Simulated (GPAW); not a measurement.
**A Ti chain with one Cl atom in line: transmission at several levels**

Wanted: the zero-bias transmission of a Ti chain with one Cl atom in line on a ladder of levels, with run times.

Main program and level: GPAW 26.7.0; GPAW LCAO, PAW setups; Landauer transmission from Green's functions with principal layers (ASE), zero bias.

**1. Starting point**

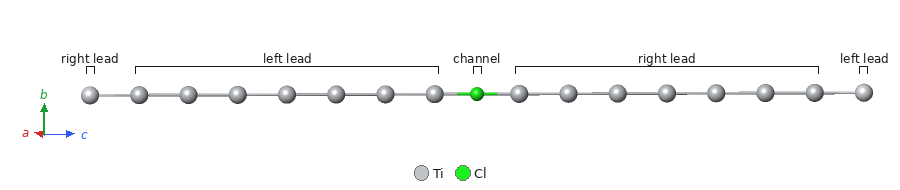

The starting structure, seen from the side, with the c axis across the page (titanium light grey, chlorine green). Some periodic images of atoms are drawn too.

The cell holds 15 atoms: 14 Ti and 1 Cl. Its edges and angles: a = 9.000 Å, b = 9.000 Å, c = 33.848 Å, α = 90.0°, β = 90.0°, γ = 90.0°. Regions: left lead, 7 atoms (7 Ti); channel, 1 atom (1 Cl); right lead, 7 atoms (7 Ti). Vacuum lies along a and b. The structure is stacked along c, and the current runs across the ab planes.

**2. GPAW, dzp**

The script solves lead and junction separately, takes H and S in the orbital basis, and joins semi-infinite leads through their self-energies; the dzp basis is the working standard.

The input, run.py:

```python
import json
import numpy as np
from ase import Atoms
from ase.transport.calculators import TransportCalculator
from gpaw import GPAW, FermiDirac
from gpaw.lcao.tools import get_lcao_hamiltonian
from scipy.linalg import eigh

# The junction with lead layers at both ends, along the third cell vector
device = Atoms(
    ['Ti', 'Ti', 'Ti', 'Ti', 'Ti', 'Ti', 'Ti', 'Cl', 'Ti', 'Ti', 'Ti', 'Ti', 'Ti', 'Ti', 'Ti'],
    positions=[
        [4.50000, 4.50000, 1.15000],
        [4.50000, 4.50000, 3.45000],
        [4.50000, 4.50000, 5.75000],
        [4.50000, 4.50000, 8.05000],
        [4.50000, 4.50000, 10.35000],
        [4.50000, 4.50000, 12.65000],
        [4.50000, 4.50000, 14.95000],
        [4.50000, 4.50000, 16.92420],
        [4.50000, 4.50000, 18.89840],
        [4.50000, 4.50000, 21.19840],
        [4.50000, 4.50000, 23.49840],
        [4.50000, 4.50000, 25.79840],
        [4.50000, 4.50000, 28.09840],
        [4.50000, 4.50000, 30.39840],
        [4.50000, 4.50000, 32.69840]],
    cell=[[9.0, 0.0, 0.0], [0.0, 9.0, 0.0], [0.0, 0.0, 33.8484]],
    pbc=True)

# One principal layer of the lead: the first 5 atoms of the device
lead = Atoms(
    ['Ti', 'Ti', 'Ti', 'Ti', 'Ti'],
    positions=[
        [4.50000, 4.50000, 1.15000],
        [4.50000, 4.50000, 3.45000],
        [4.50000, 4.50000, 5.75000],
        [4.50000, 4.50000, 8.05000],
        [4.50000, 4.50000, 10.35000]],
    cell=[[9.0, 0.0, 0.0], [0.0, 9.0, 0.0], [0.0, 0.0, 11.5]],
    pbc=True)

settings = dict(mode='lcao', basis='dzp', xc='PBE', h=0.2,
                occupations=FermiDirac(0.1), maxiter=250,
                mixer=dict(beta=0.1, nmaxold=8, weight=100.0),
                convergence=dict(density=0.0001))
energies = np.arange(-2, 2 + 1e-9, 0.05)
eta = 0.0001
n1, n2 = 1, 1
# k and -k transmit alike, so half of the mesh across the current serves
mesh = [(i, j) for i in range(n1) for j in range(n2) if (i, j) <= (-i % n1, -j % n2)]
weights = np.array([1 if (i, j) == (-i % n1, -j % n2) else 2 for i, j in mesh]) / (n1 * n2)

# [... helper functions left out ...]
fermi_lead = ground_state(lead, (1, 1, 10), 'lead.txt')
fermi_device = ground_state(device, (1, 1, 3), 'device.txt')
# [... loop over the mesh left out, but for ...]
        # Shift the lead onto the potential of the device's first layer
        shift = ((H[:, 0, 0] - H0[:, 0, 0]) / S0[0, 0]).real.mean()
# [...]
kT = 8.617333e-5 * 77
bias = [0.1, 0.2, 0.5, 1.0, 1.5, 2.0]
# [... integrals and printing left out ...]
```

Launch:

```sh
$ OMP_NUM_THREADS=1 OPENBLAS_NUM_THREADS=1 python run.py
```

The program printed:

```text
basis functions: device 419, principal layer 145
Fermi level: lead -2.0138 eV, device -2.0179 eV; lead shifted by -0.0027 eV
largest coupling past the next layer 1.94e-07 eV, largest misfit of the first layer 0.040 eV
  E-E_F (eV)   T (one spin)  [channel counts left out]
    -2.000    4.8159e-02
    -1.950    4.9877e-02
    -1.900    5.1342e-02
    -1.850    5.2530e-02
    -1.800    5.3423e-02
    -1.750    5.4007e-02
    -1.700    5.4278e-02
    -1.650    5.4248e-02
    -1.600    5.3940e-02
    -1.550    5.3396e-02
    -1.500    5.2672e-02
    -1.450    5.1841e-02
    -1.400    5.0996e-02
    -1.350    7.8933e-02
    -1.300    4.3388e-01
    -1.250    7.0327e-01
[...]
1.650    7.0663e-01
     1.700    6.9862e-01
     1.750    6.9005e-01
     1.800    6.8097e-01
     1.850    6.7147e-01
     1.900    6.6416e-01
     1.950    6.5122e-01
     2.000    6.4076e-01
conductance at 77 K: 2.2087 G0 a cell; thermopower 0.1616 uV/K
current from the zero-bias T(E) at 0.1 V: 17.126 uA
current from the zero-bias T(E) at 0.2 V: 34.609 uA
current from the zero-bias T(E) at 0.5 V: 87.831 uA
current from the zero-bias T(E) at 1.0 V: 170.55 uA
current from the zero-bias T(E) at 1.5 V: 245.18 uA
current from the zero-bias T(E) at 2.0 V: 302.32 uA
```

Wall time 3.2 min (1 thread of Arm Neoverse V1, shared host); peak memory 1.3 GiB.

This run has no spin polarisation, although Ti can carry a moment.

Numbers from this step:

- conductance: 2.209 G₀
- largest coupling past the next principal layer: 1.94e-7 eV
- largest misfit of the first principal layer: 0.04047 eV
- shift that aligns the lead: -0.002716 eV
- basis functions of the junction: 419
- basis functions of a principal layer: 145
- transmission at the Fermi level (one spin): 2.208

One spin. Transmission, zone mean against energy, zero at the Fermi level:

| energy (eV) | transmission, zone mean |
| --- | --- |
| -2.000 | 0.0482 |
| -1.800 | 0.0534 |
| -1.600 | 0.0539 |
| -1.400 | 0.0510 |
| -1.200 | 0.850 |
| -1.000 | 1.53 |
| -0.800 | 2.18 |
| -0.600 | 2.18 |
| -0.400 | 2.16 |
| -0.200 | 2.22 |
| 0.000 | 2.21 |
| 0.100 | 2.38 |
| 0.200 | 2.36 |
| 0.400 | 2.05 |
| 0.600 | 1.74 |
| 0.800 | 1.26 |
| 1.000 | 0.760 |
| 1.200 | 0.754 |
| 1.400 | 0.740 |
| 1.600 | 0.714 |
| 1.800 | 0.681 |
| 2.000 | 0.641 |

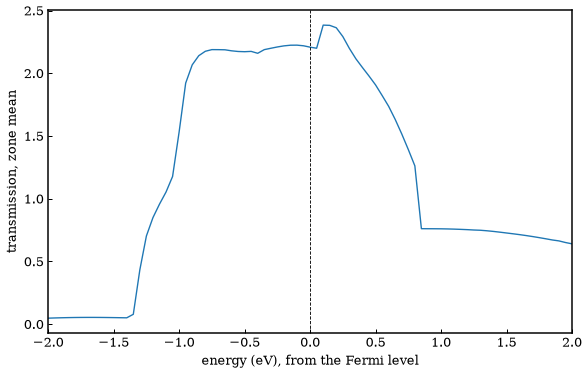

Transmission, zone mean against energy.

Not self-consistent under bias; the bias window is split evenly. Table of current through one cell, from the zero-bias transmission by bias:

| bias (V) | current through one cell, from the zero-bias transmission (μA) |
| --- | --- |
| 0.100 | 17.1 |
| 0.200 | 34.6 |
| 0.500 | 87.8 |
| 1.000 | 171 |
| 1.500 | 245 |
| 2.000 | 302 |

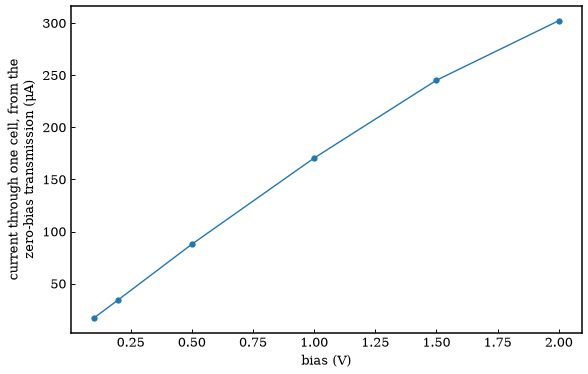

Current through one cell, from the zero-bias transmission, plotted against bias.

Table of transmission of the three most open eigenchannels by energy, zero at the Fermi level:

| energy (eV) | channel 1 | channel 2 | channel 3 |
| --- | --- | --- | --- |
| -2.0000 | 0.0482 | 8.7e-7 | 4.4e-12 |
| -1.7500 | 0.0540 | 8.5e-7 | 4.1e-12 |
| -1.5000 | 0.0527 | 8.1e-7 | 3.5e-12 |
| -1.2500 | 0.327 | 0.327 | 0.0497 |
| -1.0000 | 0.599 | 0.599 | 0.309 |
| -0.7500 | 0.755 | 0.688 | 0.688 |
| -0.5000 | 0.777 | 0.665 | 0.665 |
| -0.2500 | 0.752 | 0.696 | 0.696 |
| 0.0000 | 0.714 | 0.714 | 0.712 |
| 0.2500 | 0.681 | 0.662 | 0.662 |
| 0.5000 | 0.665 | 0.551 | 0.551 |
| 0.7500 | 0.664 | 0.314 | 0.314 |
| 1.0000 | 0.666 | 0.0826 | 0.00619 |
| 1.2500 | 0.661 | 0.0845 | 0.00293 |
| 1.5000 | 0.642 | 0.0847 | 2.6e-4 |
| 1.7500 | 0.606 | 0.0839 | 6.0e-7 |
| 2.0000 | 0.559 | 0.0821 | 5.4e-7 |

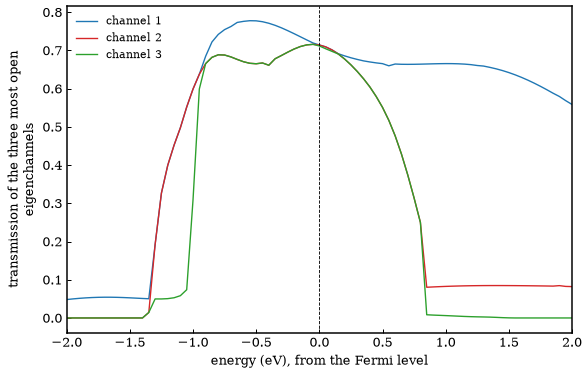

Transmission of the three most open eigenchannels, plotted against energy.

Couplings past the next layer reach 1.9e-7 eV, small enough to drop; the matrix elements of the cell's first layer differ from the bulk lead's by up to 0.040 eV. That layer keeps its own values in the calculation, and only beyond it is the lead taken as perfect. The Fermi levels of lead and junction count from different zeros of potential, one for each periodic cell; with both set to zero, the small remaining shift is what aligns them. By hand: G = 2.209 × 77.48 μS = 171 μS, a resistance of 5.84 kΩ; at 0.1 V a linear junction would pass 17.1 μA, and the integral over the bias window gives 17.1 μA.

**3. Single-zeta polarised basis**

One radial function a shell plus polarisation makes the matrices smaller; the question is what that costs.

run.py: that of step 2 with these lines changed.

```diff
@@ -42,3 +42,3 @@
 
-settings = dict(mode='lcao', basis='dzp', xc='PBE', h=0.2,
+settings = dict(mode='lcao', basis='szp(dzp)', xc='PBE', h=0.2,
                 occupations=FermiDirac(0.1), maxiter=250,
```

The program printed:

```text
basis functions: device 233, principal layer 80
Fermi level: lead -1.8839 eV, device -1.8684 eV; lead shifted by 0.0036 eV
largest coupling past the next layer 2.02e-07 eV, largest misfit of the first layer 0.060 eV
  E-E_F (eV)   T (one spin)  [channel counts left out]
    -2.000    3.9056e-02
    -1.950    3.9777e-02
    -1.900    4.0280e-02
    -1.850    4.0558e-02
    -1.800    4.0613e-02
    -1.750    4.0460e-02
    -1.700    4.0133e-02
    -1.650    3.9675e-02
    -1.600    3.9148e-02
    -1.550    3.8624e-02
    -1.500    3.8192e-02
    -1.450    3.7961e-02
    -1.400    3.8075e-02
    -1.350    3.8748e-02
    -1.300    2.7167e-01
    -1.250    7.1442e-01
[...]
1.650    6.6561e-01
     1.700    6.5676e-01
     1.750    6.4753e-01
     1.800    6.3822e-01
     1.850    6.2863e-01
     1.900    6.1901e-01
     1.950    6.0938e-01
     2.000    5.9978e-01
conductance at 77 K: 2.098 G0 a cell; thermopower 0.1359 uV/K
current from the zero-bias T(E) at 0.1 V: 16.252 uA
current from the zero-bias T(E) at 0.2 V: 32.545 uA
current from the zero-bias T(E) at 0.5 V: 82.944 uA
current from the zero-bias T(E) at 1.0 V: 161.55 uA
current from the zero-bias T(E) at 1.5 V: 225.31 uA
current from the zero-bias T(E) at 2.0 V: 279.25 uA
```

The job ended after 1.9 min (1 thread; peak memory 1.2 GiB).

Numbers from this step:

```
conductance                                    : 2.098 G₀
largest coupling past the next principal layer : 2.02e-7 eV
largest misfit of the first principal layer    : 0.05993 eV
shift that aligns the lead                     : 0.003596 eV
basis functions of the junction                : 233
basis functions of a principal layer           : 80
transmission at the Fermi level (one spin)     : 2.098
```

One spin. Table of transmission, zone mean by energy, zero at the Fermi level:

| energy (eV) | transmission, zone mean |
| --- | --- |
| -2.0000 | 0.0391 |
| -1.7500 | 0.0405 |
| -1.5000 | 0.0382 |
| -1.2500 | 0.714 |
| -1.0000 | 1.68 |
| -0.9500 | 2.21 |
| -0.7500 | 2.12 |
| -0.5000 | 2.13 |
| -0.2500 | 2.11 |
| 0.0000 | 2.10 |
| 0.1500 | 2.28 |
| 0.2500 | 2.19 |
| 0.5000 | 1.70 |
| 0.7500 | 0.750 |
| 1.0000 | 0.736 |
| 1.2500 | 0.721 |
| 1.5000 | 0.689 |
| 1.7500 | 0.648 |
| 2.0000 | 0.600 |

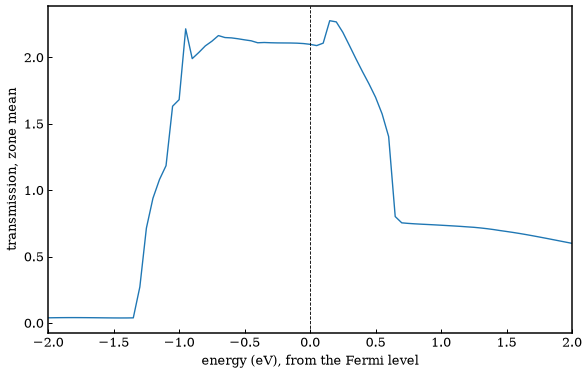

Transmission, zone mean, plotted against energy.

Not self-consistent under bias; the bias window is split evenly. Current through one cell, from the zero-bias transmission against bias:

| bias (V) | current through one cell, from the zero-bias transmission (μA) |
| --- | --- |
| 0.100 | 16.3 |
| 0.200 | 32.5 |
| 0.500 | 82.9 |
| 1.000 | 162 |
| 1.500 | 225 |
| 2.000 | 279 |

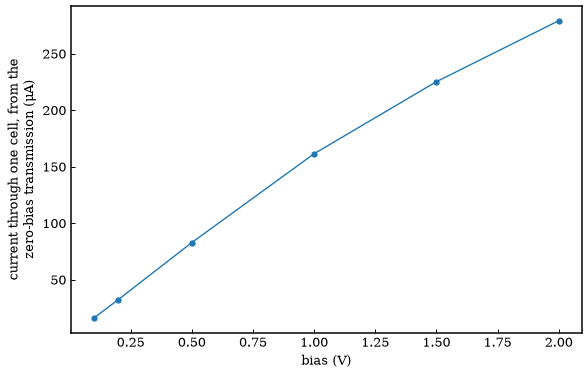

Current through one cell, from the zero-bias transmission against bias.

Table of transmission of the three most open eigenchannels by energy, zero at the Fermi level:

| energy (eV) | channel 1 | channel 2 | channel 3 |
| --- | --- | --- | --- |
| -2.000 | 0.0391 | 5.5e-7 | 0 |
| -1.800 | 0.0406 | 5.6e-7 | 0 |
| -1.600 | 0.0391 | 5.6e-7 | 0 |
| -1.400 | 0.0381 | 4.9e-7 | 4.2e-12 |
| -1.200 | 0.444 | 0.444 | 0.0505 |
| -1.000 | 0.645 | 0.645 | 0.344 |
| -0.800 | 0.704 | 0.704 | 0.638 |
| -0.600 | 0.765 | 0.669 | 0.669 |
| -0.400 | 0.770 | 0.647 | 0.647 |
| -0.200 | 0.743 | 0.660 | 0.660 |
| 0.000 | 0.717 | 0.667 | 0.667 |
| 0.200 | 0.698 | 0.639 | 0.639 |
| 0.400 | 0.686 | 0.540 | 0.540 |
| 0.600 | 0.681 | 0.318 | 0.318 |
| 0.800 | 0.677 | 0.0537 | 0.00816 |
| 1.000 | 0.673 | 0.0535 | 0.00477 |
| 1.200 | 0.664 | 0.0540 | 0.00287 |
| 1.400 | 0.647 | 0.0549 | 0.00108 |
| 1.600 | 0.619 | 0.0552 | 3.2e-6 |
| 1.800 | 0.584 | 0.0539 | 4.1e-6 |
| 2.000 | 0.548 | 0.0514 | 5.3e-6 |

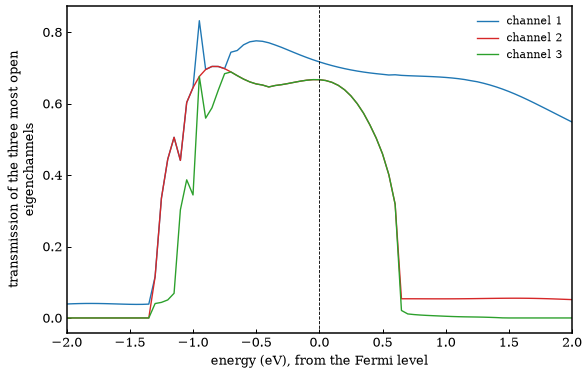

Transmission of the three most open eigenchannels, plotted against energy.

The conductance, 2.10 G₀, lies 5.0 % below that of the dzp run.

**4. GPAW, sz: basis = "sz(dzp)"**

One function for each valence shell of the setup, as for a first survey of a large system.

run.py: that of step 3 with these lines changed.

```diff
@@ -42,3 +42,3 @@
 
-settings = dict(mode='lcao', basis='szp(dzp)', xc='PBE', h=0.2,
+settings = dict(mode='lcao', basis='sz(dzp)', xc='PBE', h=0.2,
                 occupations=FermiDirac(0.1), maxiter=250,
```

The program printed:

```text
basis functions: device 186, principal layer 65
Fermi level: lead -1.7020 eV, device -1.6957 eV; lead shifted by -0.0022 eV
largest coupling past the next layer 2.15e-07 eV, largest misfit of the first layer 0.075 eV
  E-E_F (eV)   T (one spin)  [channel counts left out]
    -2.000    3.3148e-02
    -1.950    3.3619e-02
    -1.900    3.3967e-02
[...]
1.950    3.6954e-01
     2.000    3.6239e-01
conductance at 77 K: 1.3153 G0 a cell; thermopower 0.6801 uV/K
current from the zero-bias T(E) at 0.1 V: 10.185 uA
current from the zero-bias T(E) at 0.2 V: 20.343 uA
current from the zero-bias T(E) at 0.5 V: 51.185 uA
current from the zero-bias T(E) at 1.0 V: 96.995 uA
current from the zero-bias T(E) at 1.5 V: 133.81 uA
current from the zero-bias T(E) at 2.0 V: 167.39 uA
```

Run time: 81 s. Hardware: 1 thread; peak memory 1.2 GiB.

This step gave:

* conductance: 1.315 G₀
* largest coupling past the next principal layer: 2.15e-7 eV
* largest misfit of the first principal layer: 0.07549 eV
* shift that aligns the lead: -0.002247 eV
* basis functions of the junction: 186
* basis functions of a principal layer: 65
* transmission at the Fermi level (one spin): 1.316

One spin. Table of transmission, zone mean by energy, zero at the Fermi level:

| energy (eV) | transmission, zone mean |
| --- | --- |
| -2.0000 | 0.0331 |
| -1.7500 | 0.0346 |
| -1.5000 | 0.0371 |
| -1.2500 | 0.328 |
| -1.0000 | 0.875 |
| -0.8000 | 1.47 |
| -0.7500 | 1.47 |
| -0.5000 | 1.38 |
| -0.2500 | 1.38 |
| 0.0000 | 1.32 |
| 0.2500 | 1.21 |
| 0.5000 | 0.711 |
| 0.7500 | 0.453 |
| 1.0000 | 0.451 |
| 1.2500 | 0.447 |
| 1.5000 | 0.428 |
| 1.7500 | 0.398 |
| 2.0000 | 0.362 |

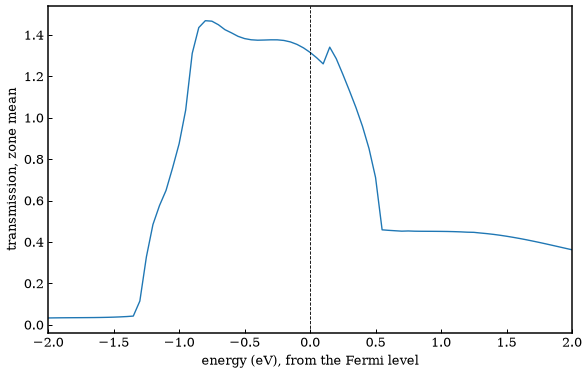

Transmission, zone mean, plotted against energy.

The conductance, 1.32 G₀, lies 40 % below that of the dzp run.

**5. LDA in the dzp basis: xc = "LDA"**

Back in the dzp basis, the functional changes from PBE to LDA, to set the spread between functionals beside that between bases.

run.py: that of step 4 with these lines changed.

```diff
@@ -42,3 +42,3 @@
 
-settings = dict(mode='lcao', basis='sz(dzp)', xc='PBE', h=0.2,
+settings = dict(mode='lcao', basis='dzp', xc='LDA', h=0.2,
                 occupations=FermiDirac(0.1), maxiter=250,
```

The program printed:

```text
basis functions: device 419, principal layer 145
Fermi level: lead -2.2254 eV, device -2.2332 eV; lead shifted by -0.0044 eV
largest coupling past the next layer 2.50e-07 eV, largest misfit of the first layer 0.037 eV
  E-E_F (eV)   T (one spin)  [channel counts left out]
    -2.000    5.0595e-02
    -1.950    5.2409e-02
    -1.900    5.3946e-02
[...]
1.950    6.0570e-01
     2.000    5.9504e-01
conductance at 77 K: 2.2831 G0 a cell; thermopower -0.2493 uV/K
current from the zero-bias T(E) at 0.1 V: 17.764 uA
current from the zero-bias T(E) at 0.2 V: 35.866 uA
current from the zero-bias T(E) at 0.5 V: 90.577 uA
current from the zero-bias T(E) at 1.0 V: 176.44 uA
current from the zero-bias T(E) at 1.5 V: 254.58 uA
current from the zero-bias T(E) at 2.0 V: 315.1 uA
```

The job ended after 3.1 min (1 thread; peak memory 1.3 GiB).

This step gave:

```yaml
conductance: 2.283 G₀
largest_coupling_past_the_next_principal_layer: 2.50e-7 eV
largest_misfit_of_the_first_principal_layer: 0.03739 eV
shift_that_aligns_the_lead: -0.004440 eV
basis_functions_of_the_junction: 419
basis_functions_of_a_principal_layer: 145
transmission_at_the_fermi_level_one_spin: 2.278
```

One spin. Table of transmission, zone mean by energy, zero at the Fermi level:

| energy (eV) | transmission, zone mean |
| --- | --- |
| -2.0000 | 0.0506 |
| -1.7500 | 0.0567 |
| -1.5000 | 0.0548 |
| -1.2500 | 0.513 |
| -1.0000 | 1.75 |
| -0.7500 | 2.23 |
| -0.5000 | 2.26 |
| -0.2500 | 2.29 |
| 0.0000 | 2.28 |
| 0.1000 | 2.44 |
| 0.2500 | 2.34 |
| 0.5000 | 2.00 |
| 0.7500 | 1.53 |
| 1.0000 | 0.740 |
| 1.2500 | 0.722 |
| 1.5000 | 0.687 |
| 1.7500 | 0.646 |
| 2.0000 | 0.595 |

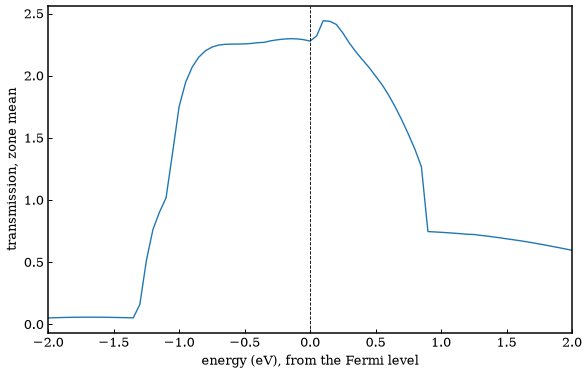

Transmission, zone mean, plotted against energy.

The conductance, 2.28 G₀, lies 3.4 % above that of the dzp run.

**6. All levels side by side**

Times are for 1 thread of Arm Neoverse V1, shared host. Results by setting:

| no. | run | conductance (G₀) | time | memory (GiB) |
| --- | --- | --- | --- | --- |
| 1 | dzp | 2.209 | 3.2 min | 1.3 |
| 2 | szp | 2.098 | 1.9 min | 1.2 |
| 3 | sz | 1.315 | 81 s | 1.2 |
| 4 | dzp LDA | 2.283 | 3.1 min | 1.3 |

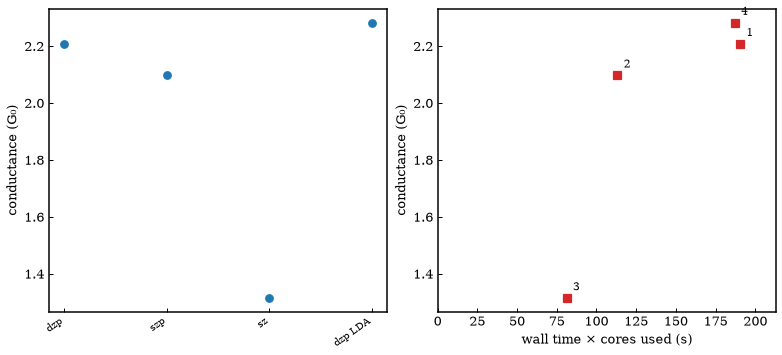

The series as plots; the last panel sets the first result against cost, with the runs numbered as in the table.

[end of part 1 of 2]

[Logs are printed without paths, hosts, clocks, repeated set-up lines and the standing remarks that a program may print on its own settings, such as how far it seeks lower states.]

[Hosts, paths, dates, database ids (printed as entryN), source tags and the programs' standing remarks are cut or masked in the printed files.]
